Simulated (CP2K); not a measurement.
# A workflow on C3H5Cl (SMILES C/C=C\Cl)

We compute a series of 11 runs (revPBE/SZV-GTH, revPBE/DZVP-GTH, revPBE/TZVP-GTH, revPBE/TZV2P-GTH, revPBE/QZV2P-GTH, revPBE/QZV3P-GTH) of C3H5Cl. 

The results are computed with CP2K 2026.2.

1 further run of the same task is left out (set aside as unsound or not needed).

### Step 1. Starting point

The species is C3H5Cl (9 atoms), meant as a singlet with charge 0. As SMILES, `C/C=C\Cl`. One bond was lengthened or shortened from a relaxed shape.

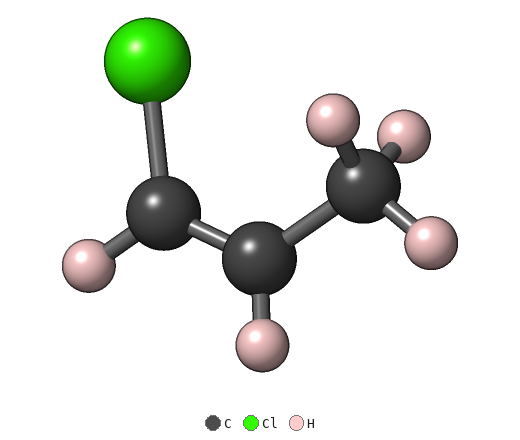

The structure, seen from a chosen angle (carbon dark grey, chlorine green, hydrogen pink).

### Step 2. Energy and gradient at revPBE/SZV-GTH (core potential) (run 1)

The input, mol.inp:

```
&FORCE_EVAL
  METHOD QS
  &DFT
    BASIS_SET_FILE_NAME GTH_BASIS_SETS
    POTENTIAL_FILE_NAME GTH_POTENTIALS
    CHARGE 0
    MULTIPLICITY 1
    &QS
      METHOD GPW
      EPS_DEFAULT 1.0E-10
    &END QS
    &MGRID
      CUTOFF 400
      REL_CUTOFF 50
      NGRIDS 4
    &END MGRID
    &POISSON
      PERIODIC NONE
      POISSON_SOLVER MULTIPOLE
    &END POISSON
    &SCF
      SCF_GUESS ATOMIC
      EPS_SCF 1.0E-06
      MAX_SCF 150
      ADDED_MOS 3
      &DIAGONALIZATION
        ALGORITHM STANDARD
      &END DIAGONALIZATION
      &MIXING
        METHOD PULAY_MIXING
        ALPHA 0.2
        NBUFFER 8
      &END MIXING
    &END SCF
    &XC
      &XC_FUNCTIONAL
        &PBE
          PARAMETRIZATION REVPBE
        &END PBE
      &END XC_FUNCTIONAL
    &END XC
    &PRINT
      &MOMENTS
        PERIODIC F
        REFERENCE COM
        MAX_MOMENT 1
      &END MOMENTS
      &MO ON
        ENERGIES T
        OCCUPATION_NUMBERS T
        NDIGITS 6
        &EACH
          QS_SCF 0
        &END EACH
        ADD_LAST NUMERIC
      &END MO
      &HIRSHFELD OFF
      &END HIRSHFELD
    &END PRINT
  &END DFT
  &SUBSYS
    &CELL
      ABC [angstrom] 11.6 11.8 10.9
      PERIODIC NONE
    &END CELL
    &COORD
      C      5.905929     7.043185     4.912680
      C      6.520359     5.889915     5.635170
      C      5.833019     4.949265     6.260820
      Cl     4.109639     4.947995     6.315980
      H      5.249909     6.685525     4.119980
      H      5.295389     7.633395     5.595300
      H      6.667719     7.683105     4.478300
      H      7.490361     5.826966     5.645745
      H      6.278499     4.116895     6.780020
    &END COORD
    &KIND C
      BASIS_SET SZV-GTH-q4
      POTENTIAL GTH-PBE-q4
    &END KIND
    &KIND Cl
      BASIS_SET SZV-GTH-q7
      POTENTIAL GTH-PBE-q7
    &END KIND
    &KIND H
      BASIS_SET SZV-GTH-q1
      POTENTIAL GTH-PBE-q1
    &END KIND
  &END SUBSYS
  &PRINT
    &FORCES ON
    &END FORCES
  &END PRINT
&END FORCE_EVAL
&GLOBAL
  PROJECT_NAME mol
  RUN_TYPE ENERGY_FORCE
  PRINT_LEVEL MEDIUM
&END GLOBAL
```

Started as:

```
$ OMP_NUM_THREADS=2 cp2k.psmp mol.inp > mol.out
```

What it wrote:

```text
CP2K| version string:                                       CP2K version 2026.2
[...]
 GLOBAL| Method name                                                        CP2K
[...]
 GLOBAL| Run type                                                   ENERGY_FORCE
[...]
 DFT| Spin restricted Kohn-Sham (RKS) calculation                            RKS
 DFT| Multiplicity                                                             1
[...]
 DFT| Charge                                                                   0
[...]
 FUNCTIONAL| PBE:
 QS| Method:                                                                 GPW
[...]
 QS| Density cutoff [a.u.]:                                                200.0
[...]
 QS| Relative density cutoff [a.u.]:                                        25.0
[...]
                             - Atoms:                                          9
[...]
                             - Spherical basis functions:                     21
[...]
 Number of electrons:                                                         24
[...]
     1 NoMix/Diag. 0.20E+00    0.9     1.09723675       -34.6323784391 -3.46E+01
[...]
    15 Pulay/Diag. 0.20E+00    1.3     0.00000044       -34.6005991303 -1.98E-06
  *** SCF run converged in    15 steps ***
[...]
  Overlap energy of the core charge distribution:               0.00000907393342
  Self energy of the core charge distribution:                -80.77116137200852
  Core Hamiltonian energy:                                     21.33141373375046
  Hartree energy:                                              34.33998186384223
  Exchange-correlation energy:                                 -9.50084242979129
  Total energy:                                               -34.60059913027370
[...]
 ENERGY| Total FORCE_EVAL ( QS ) energy [hartree]            -34.600600416210852
[...]
```

Wall time 20 s (2 threads of Arm Neoverse V2, shared host); peak memory 1.9 GiB.

### Step 3. Energy and forces at revPBE/DZVP-GTH (core potential) (run 2)

The input, run.inp:

```
&GLOBAL
 PROJECT_NAME run
 RUN_TYPE ENERGY_FORCE
 PRINT_LEVEL MEDIUM
&END

&FORCE_EVAL
 METHOD QS
 &DFT
  BASIS_SET_FILE_NAME GTH_BASIS_SETS
  POTENTIAL_FILE_NAME GTH_POTENTIALS
  &QS
   METHOD GPW
   EPS_DEFAULT 1.0E-10
  &END
  # real-space grids
  &MGRID
   CUTOFF 400
   REL_CUTOFF 50
   NGRIDS 4
  &END
  &POISSON
   PERIODIC NONE
   POISSON_SOLVER MULTIPOLE
  &END
  &SCF
   SCF_GUESS ATOMIC
   EPS_SCF 1.0E-06
   MAX_SCF 150
   ADDED_MOS 3
   &DIAGONALIZATION
    ALGORITHM STANDARD
   &END
   &MIXING
    METHOD PULAY_MIXING
    ALPHA 0.2
    NBUFFER 8
   &END
  &END
  # functional
  &XC
   &XC_FUNCTIONAL
    &PBE
     PARAMETRIZATION REVPBE
    &END
   &END
  &END
  &PRINT
   &MOMENTS
    PERIODIC F
    REFERENCE COM
    MAX_MOMENT 1
   &END
   &MO ON
    ENERGIES T
    OCCUPATION_NUMBERS T
    NDIGITS 6
    &EACH
     QS_SCF 0
    &END
    ADD_LAST NUMERIC
   &END
   &HIRSHFELD OFF
   &END
  &END
 &END
 # atoms, cell and kinds
 &SUBSYS
  &CELL
   ABC 11.7 11.8 10.9
   PERIODIC NONE
  &END
  &COORD
   C      5.902065     7.043185     4.912680
   C      6.516495     5.889915     5.635170
   C      5.829155     4.949265     6.260820
   Cl     4.105775     4.947995     6.315980
   H      5.246045     6.685525     4.119980
   H      5.291525     7.633395     5.595300
   H      6.663855     7.683105     4.478300
   H      7.594225     5.819975     5.646920
   H      6.274635     4.116895     6.780020
  &END
  &KIND C
   BASIS_SET DZVP-GTH-q4
   POTENTIAL GTH-PBE-q4
  &END
  &KIND Cl
   BASIS_SET DZVP-GTH-q7
   POTENTIAL GTH-PBE-q7
  &END
  &KIND H
   BASIS_SET DZVP-GTH-q1
   POTENTIAL GTH-PBE-q1
  &END
 &END
 &PRINT
  &FORCES ON
  &END
 &END
&END
```

Started as:

```
$ OMP_NUM_THREADS=2 cp2k.psmp -i run.inp > run.out 2>&1
```

What it wrote:

```text
CP2K| version string:                                       CP2K version 2026.2
[...]
 GLOBAL| Method name                                                        CP2K
[...]
 GLOBAL| Run type                                                   ENERGY_FORCE
[...]
 DFT| Spin restricted Kohn-Sham (RKS) calculation                            RKS
 DFT| Multiplicity                                                             1
[...]
 DFT| Charge                                                                   0
[...]
 FUNCTIONAL| PBE:
 QS| Method:                                                                 GPW
[...]
 QS| Density cutoff [a.u.]:                                                200.0
[...]
 QS| Relative density cutoff [a.u.]:                                        25.0
[...]
                             - Atoms:                                          9
[...]
                             - Spherical basis functions:                     77
[...]
 Number of electrons:                                                         24
[...]
     1 NoMix/Diag. 0.20E+00    0.9     0.96886151       -34.6537963651 -3.47E+01
[...]
    18 Pulay/Diag. 0.20E+00    1.2     0.00000091       -35.0254421788 -1.84E-06
  *** SCF run converged in    18 steps ***
[...]
  Overlap energy of the core charge distribution:               0.00000300628148
  Self energy of the core charge distribution:                -80.77116137200852
  Core Hamiltonian energy:                                     22.93732263271598
  Hartree energy:                                              32.81474051317701
  Exchange-correlation energy:                                -10.00634695893103
  Total energy:                                               -35.02544217876508
[...]
 ENERGY| Total FORCE_EVAL ( QS ) energy [hartree]            -35.025443551068612
[...]
```

Wall time 24 s (2 threads of Arm Neoverse V2, shared host); peak memory 1.9 GiB.

Runs 3 to 4 aren't shown in full; the table further down has their settings and results.

### Step 4. Energy and forces at revPBE/TZVP-GTH (core potential) (run 5)

The input, molecule.inp:

```
&GLOBAL
  PROJECT molecule
  RUN_TYPE ENERGY_FORCE
  PRINT_LEVEL MEDIUM
&END

&FORCE_EVAL
  METHOD QS
  &DFT
    BASIS_SET_FILE_NAME GTH_BASIS_SETS
    POTENTIAL_FILE_NAME GTH_POTENTIALS
    CHARGE 0
    MULTIPLICITY 1
    &QS
      METHOD GPW
      EPS_DEFAULT 1.0E-10
    &END
    ! real-space grids
    &MGRID
      CUTOFF 400
      REL_CUTOFF 50
      NGRIDS 4
    &END
    ! cluster boundary conditions
    &POISSON
      PERIODIC NONE
      POISSON_SOLVER MULTIPOLE
    &END
    &SCF
      SCF_GUESS ATOMIC
      EPS_SCF 1.0E-06
      MAX_SCF 150
      ADDED_MOS 3
      &DIAGONALIZATION
        ALGORITHM STANDARD
      &END
      &MIXING
        METHOD PULAY_MIXING
        ALPHA 0.2
        NBUFFER 8
      &END
    &END
    ! functional
    &XC
      &XC_FUNCTIONAL
        &PBE
          PARAMETRIZATION REVPBE
        &END
      &END
    &END
    ! extra output
    &PRINT
      &MOMENTS
        PERIODIC F
        REFERENCE COM
        MAX_MOMENT 1
      &END
      &MO ON
        ENERGIES T
        OCCUPATION_NUMBERS T
        NDIGITS 6
        &EACH
          QS_SCF 0
        &END
        ADD_LAST NUMERIC
      &END
      &HIRSHFELD OFF
      &END
    &END
  &END
  &SUBSYS
    ! vacuum box
    &CELL
      ABC [angstrom] 11.6 11.8 10.9
      PERIODIC NONE
    &END
    &COORD
      C      5.905929     7.043185     4.912680
      C      6.520359     5.889915     5.635170
      C      5.833019     4.949265     6.260820
      Cl     4.109639     4.947995     6.315980
      H      5.249909     6.685525     4.119980
      H      5.295389     7.633395     5.595300
      H      6.667719     7.683105     4.478300
      H      7.490361     5.826966     5.645745
      H      6.278499     4.116895     6.780020
    &END
    &KIND C
      BASIS_SET TZVP-GTH-q4
      POTENTIAL GTH-PBE-q4
    &END
    &KIND Cl
      BASIS_SET TZVP-GTH-q7
      POTENTIAL GTH-PBE-q7
    &END
    &KIND H
      BASIS_SET TZVP-GTH-q1
      POTENTIAL GTH-PBE-q1
    &END
  &END
  ! extra output
  &PRINT
    &FORCES ON
    &END
  &END
&END
```

Started as:

```
$ OMP_NUM_THREADS=2 cp2k.psmp -i molecule.inp > molecule.out 2>&1
```

What it wrote:

```text
CP2K| version string:                                       CP2K version 2026.2
[...]
 GLOBAL| Method name                                                        CP2K
[...]
 GLOBAL| Run type                                                   ENERGY_FORCE
[...]
 DFT| Spin restricted Kohn-Sham (RKS) calculation                            RKS
 DFT| Multiplicity                                                             1
[...]
 DFT| Charge                                                                   0
[...]
 FUNCTIONAL| PBE:
 QS| Method:                                                                 GPW
[...]
 QS| Density cutoff [a.u.]:                                                200.0
[...]
 QS| Relative density cutoff [a.u.]:                                        25.0
[...]
                             - Atoms:                                          9
[...]
                             - Spherical basis functions:                     98
[...]
 Number of electrons:                                                         24
[...]
     1 NoMix/Diag. 0.20E+00    1.0     1.31883984       -34.6654470748 -3.47E+01
[...]
    22 Pulay/Diag. 0.20E+00    1.3     0.00000036       -35.0396534307  2.99E-08
  *** SCF run converged in    22 steps ***
[...]
  Overlap energy of the core charge distribution:               0.00000907393342
  Self energy of the core charge distribution:                -80.77116137200852
  Core Hamiltonian energy:                                     23.05527315977725
  Hartree energy:                                              32.70926254769780
  Exchange-correlation energy:                                -10.03303684009580
  Total energy:                                               -35.03965343069584
[...]
 ENERGY| Total FORCE_EVAL ( QS ) energy [hartree]            -35.039653170322723
[...]
```

It took 32 s on 2 threads of Arm Neoverse V2, shared host; peak memory 1.9 GiB.

Runs 6 to 10 aren't shown in full; the table further down has their settings and results.

### Step 5. Energy and forces at revPBE/QZV3P-GTH (core potential) (run 11)

The input, job.inp:

```
&GLOBAL
 PROJECT job
 RUN_TYPE ENERGY_FORCE
 PRINT_LEVEL MEDIUM
&END GLOBAL

&FORCE_EVAL
 METHOD QUICKSTEP
 &DFT
  BASIS_SET_FILE_NAME GTH_BASIS_SETS
  POTENTIAL_FILE_NAME GTH_POTENTIALS
  &QS
   METHOD GPW
   EPS_DEFAULT 1.0E-10
  &END QS
  &MGRID
   CUTOFF 400
   REL_CUTOFF 50
   NGRIDS 4
  &END MGRID
  &POISSON
   PERIODIC NONE
   POISSON_SOLVER MULTIPOLE
  &END POISSON
  &SCF
   SCF_GUESS ATOMIC
   EPS_SCF 1.0E-06
   MAX_SCF 150
   ADDED_MOS 3
   &DIAGONALIZATION
    ALGORITHM STANDARD
   &END DIAGONALIZATION
   &MIXING
    METHOD PULAY_MIXING
    ALPHA 0.2
    NBUFFER 8
   &END MIXING
  &END SCF
  &XC
   &XC_FUNCTIONAL
    &PBE
     PARAMETRIZATION REVPBE
    &END PBE
   &END XC_FUNCTIONAL
  &END XC
  &PRINT
   &MOMENTS
    PERIODIC F
    REFERENCE COM
    MAX_MOMENT 1
   &END MOMENTS
   &MO ON
    ENERGIES T
    OCCUPATION_NUMBERS T
    NDIGITS 6
    &EACH
     QS_SCF 0
    &END EACH
    ADD_LAST NUMERIC
   &END MO
   &HIRSHFELD OFF
   &END HIRSHFELD
  &END PRINT
 &END DFT
 &SUBSYS
  &CELL
   ABC 11.6 11.8 10.9
   PERIODIC NONE
  &END CELL
  &COORD
   C      5.905929     7.043185     4.912680
   C      6.520359     5.889915     5.635170
   C      5.833019     4.949265     6.260820
   Cl     4.109639     4.947995     6.315980
   H      5.249909     6.685525     4.119980
   H      5.295389     7.633395     5.595300
   H      6.667719     7.683105     4.478300
   H      7.490361     5.826966     5.645745
   H      6.278499     4.116895     6.780020
  &END COORD
  &KIND C
   BASIS_SET QZV3P-GTH-q4
   POTENTIAL GTH-PBE-q4
  &END KIND
  &KIND Cl
   BASIS_SET QZV3P-GTH-q7
   POTENTIAL GTH-PBE-q7
  &END KIND
  &KIND H
   BASIS_SET QZV3P-GTH-q1
   POTENTIAL GTH-PBE-q1
  &END KIND
 &END SUBSYS
 &PRINT
  &FORCES ON
  &END FORCES
 &END PRINT
&END FORCE_EVAL
```

Started as:

```
$ OMP_NUM_THREADS=2 cp2k.psmp -i job.inp -o job.out
```

What it wrote:

```text
CP2K| version string:                                       CP2K version 2026.2
[...]
 GLOBAL| Method name                                                        CP2K
[...]
 GLOBAL| Run type                                                   ENERGY_FORCE
[...]
 DFT| Spin restricted Kohn-Sham (RKS) calculation                            RKS
 DFT| Multiplicity                                                             1
[...]
 DFT| Charge                                                                   0
[...]
 FUNCTIONAL| PBE:
 QS| Method:                                                                 GPW
[...]
 QS| Density cutoff [a.u.]:                                                200.0
[...]
 QS| Relative density cutoff [a.u.]:                                        25.0
[...]
                             - Atoms:                                          9
[...]
                             - Spherical basis functions:                    189
[...]
 Number of electrons:                                                         24
[...]
     1 NoMix/Diag. 0.20E+00    1.1     1.34617232       -34.6737714708 -3.47E+01
[...]
    24 Pulay/Diag. 0.20E+00    1.4     0.00000071       -35.0509262216  9.93E-08
  *** SCF run converged in    24 steps ***
[...]
  Overlap energy of the core charge distribution:               0.00000907393342
  Self energy of the core charge distribution:                -80.77116137200852
  Core Hamiltonian energy:                                     23.02299941931883
  Hartree energy:                                              32.73082055505120
  Exchange-correlation energy:                                -10.03359389788938
  Total energy:                                               -35.05092622159445
[...]
 ENERGY| Total FORCE_EVAL ( QS ) energy [hartree]            -35.050926109167143
[...]
```

Wall time 36 s (2 threads of Arm Neoverse V2, shared host); peak memory 1.9 GiB.

### Step 6. Overview of the runs

| run | level | cell | partner | energy (Eh) | dipole moment (D) | HOMO energy (eV) | LUMO energy (eV) | wall time |
| --- | --- | --- | --- | --- | --- | --- | --- | --- |
| 1 | revPBE/SZV-GTH (core potential) | (11.6, 11.8, 10.9) | bond moved | -34.600600 | 0.43 | -8.14 | -3.27 | 20 s |
| 2 | revPBE/DZVP-GTH (core potential) | (11.7, 11.8, 10.9) | base | -35.025444 | 1.60 | -5.82 | -0.72 | 24 s |
| 3 | revPBE/DZVP-GTH (core potential) | (11.6, 11.8, 10.9) | bond moved | -35.012301 | 1.62 | -5.82 | -0.73 | 26 s |
| 4 | revPBE/TZVP-GTH (core potential) | (11.7, 11.8, 10.9) | base | -35.050708 | 1.47 | -5.96 | -0.89 | 31 s |
| 5 | revPBE/TZVP-GTH (core potential) | (11.6, 11.8, 10.9) | bond moved | -35.039653 | 1.49 | -5.96 | -0.90 | 32 s |
| 6 | revPBE/TZV2P-GTH (core potential) | (11.7, 11.8, 10.9) | base | -35.057506 | 1.43 | -5.96 | -0.93 | 32 s |
| 7 | revPBE/TZV2P-GTH (core potential) | (11.6, 11.8, 10.9) | bond moved | -35.046776 | 1.44 | -5.96 | -0.94 | 32 s |
| 8 | revPBE/QZV2P-GTH (core potential) | (11.7, 11.8, 10.9) | base | -35.060508 | 1.46 | -5.98 | -0.96 | 33 s |
| 9 | revPBE/QZV2P-GTH (core potential) | (11.6, 11.8, 10.9) | bond moved | -35.049753 | 1.48 | -5.98 | -0.97 | 33 s |
| 10 | revPBE/QZV3P-GTH (core potential) | (11.7, 11.8, 10.9) | base | -35.061601 | 1.47 | -5.98 | -0.97 | 36 s |
| 11 | revPBE/QZV3P-GTH (core potential) | (11.6, 11.8, 10.9) | bond moved | -35.050926 | 1.49 | -5.98 | -0.98 | 36 s |

Convergence of the total energy of singlet C3H5Cl with the basis set, against the last point:

| basis set | from the last (mEh) | wall time |
| --- | --- | --- |
| DZVP-GTH | +36.157 | 24 s |
| TZVP-GTH | +10.893 | 31 s |
| TZV2P-GTH | +4.095 | 32 s |
| QZV2P-GTH | +1.093 | 33 s |
| QZV3P-GTH | +0.000 | 36 s |

Convergence of the dipole moment of singlet C3H5Cl with the basis set, against the last point:

| basis set | from the last (D) | wall time |
| --- | --- | --- |
| DZVP-GTH | +0.1315 | 24 s |
| TZVP-GTH | +0.0042 | 31 s |
| TZV2P-GTH | -0.0360 | 32 s |
| QZV2P-GTH | -0.0025 | 33 s |
| QZV3P-GTH | +0.0000 | 36 s |

### Step 7. What came out

| quantity | value |
| --- | --- |
| run 11, revPBE/QZV3P-GTH: total energy | -35.05093 Eh |
| run 11, revPBE/QZV3P-GTH: dipole moment | 1.49 D |
| run 11, revPBE/QZV3P-GTH: HOMO energy | -5.98 eV |
| run 11, revPBE/QZV3P-GTH: LUMO energy | -0.98 eV |
| run 11, revPBE/QZV3P-GTH: HOMO–LUMO gap | 5.00 eV |
| run 11, revPBE/QZV3P-GTH: largest force on an atom | 5.533 eV/Å |
| energy change with the C2–H8 bond shortened from 1.080 to 0.972 Å, revPBE/DZVP-GTH | 0.358 eV |
| energy change with the C2–H8 bond shortened from 1.080 to 0.972 Å, revPBE/TZVP-GTH | 0.301 eV |
| energy change with the C2–H8 bond shortened from 1.080 to 0.972 Å, revPBE/TZV2P-GTH | 0.292 eV |
| energy change with the C2–H8 bond shortened from 1.080 to 0.972 Å, revPBE/QZV2P-GTH | 0.293 eV |
| energy change with the C2–H8 bond shortened from 1.080 to 0.972 Å, revPBE/QZV3P-GTH | 0.290 eV |

For the total energy of singlet C3H5Cl to stay within 10 mEh of the last point, TZV2P-GTH is the first point of the series from which all later ones do (32 s against 36 s). For the dipole moment of singlet C3H5Cl to stay within 0.05 D of the last point, TZVP-GTH is the first point of the series from which all later ones do (31 s against 36 s). Over runs 1, 3, 5, 7, 9, 11 the dipole moment (its size) runs from 0.43 D (revPBE/SZV-GTH) to 1.62 D (revPBE/DZVP-GTH). Over runs 1, 3, 5, 7, 9, 11 the HOMO–LUMO gap runs from 4.87 eV (revPBE/SZV-GTH) to 5.10 eV (revPBE/DZVP-GTH). In run 1 the basis is minimal, so the values are rough. All runs together took 5.6 min, the longest 36 s.
